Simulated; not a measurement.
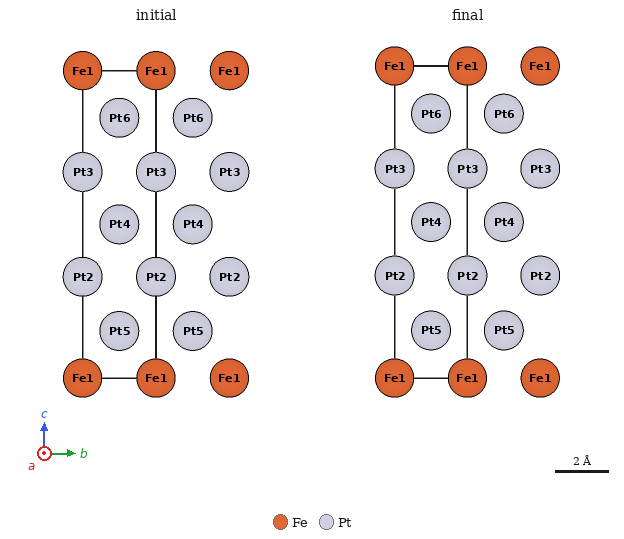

The structure of crystalline FePt$_{5}$ (a generated structure, set up in P4/mmm) before (left) and after (right) a relaxation, at one scale.

The picture is a spheres-only view of the cell of the calculation, repeated 1 × 2 × 1 with one cell outlined, seen along the a axis.

The calculation used an electronic-structure code, DFT PBE, scalar-relativistic, plane waves, PAW.

Input file:
```yaml
crystal:
  lattice:
    - [2.7869116938, 0.0, 0.0]
    - [0.0, 2.7869116938, 0.0]
    - [0.0, 0.0, 11.6763579017]
  atoms:
    - { symbol: Fe, position: [0.0, 0.0, 0.0], spin: 3.3 }
    - { symbol: Pt, position: [0.0, 0.0, 0.329574217], spin: -0.13 }
    - { symbol: Pt, position: [0.0, 0.0, 0.670425783], spin: -0.13 }
    - { symbol: Pt, position: [0.5, 0.5, 0.5], spin: -0.24 }
    - { symbol: Pt, position: [0.5, 0.5, 0.1531714088], spin: 0.25 }
    - { symbol: Pt, position: [0.5, 0.5, 0.8468285912], spin: 0.25 }
basis:
  ecutwfc: 420
kpoints:
  mp_grid: { grid: [14, 14, 4] }
hamiltonian:
  xc: pbe
scf:
  occupations: { method: gaussian, width: 0.1 }
output:
  forces: true
  stress: true
  eigenvalues: true
  populations: true
magnetization:
  spin_polarized: true
relax:
  adjacent_minimum: "off"
  f_tol: 0.01
  max_steps: 80
  cell: { stress_tol: 0.05 }
```

Run as
```bash
dft run input.yaml --threads 4 --pin off --max-ram 8192MiB --backend cpu --events-out ev --progress --plain --runs-dir out
```

### What changed between the two?

The energy falls by 12.8 meV per cell of the calculation in 4 accepted moves (5 points after the start). The largest force component goes from 0.07 to 0.00088 eV/Å. Pressure: −0.12 GPa at the start and 0.00 GPa at the end. The SCF was repeated once at an unchanged geometry on a basis and grid sized afresh for the cell, which shifted the energy by 0.1 meV per cell of the calculation at most. The largest moves relative to the cell, 0.011 Å, are those of Pt2 and Pt3. Pt2 goes along −c. Fe stays in place. The drawn cell changes at constant volume: a = b 2.787 → 2.766 Å (−0.8 %), c 11.676 → 11.852 Å (+1.5 %). Among the contacts that change: Fe1–Fe1 2.787 → 2.766 Å, Pt2–Pt2 2.787 → 2.766 Å, Pt2–Pt4 2.801 → 2.819 Å, Pt2–Pt5 2.851 → 2.860 Å. The space group stays P4/mmm (No. 123).

Cost: a run of the PBE cell relaxation behind this (6 atoms in its input) took 4.1 min of wall time on 4 threads of Intel Xeon Platinum 8259CL (Skylake/Cascade Lake), with a peak memory of 1.2 GiB. The host was shared, and the program was a development build.
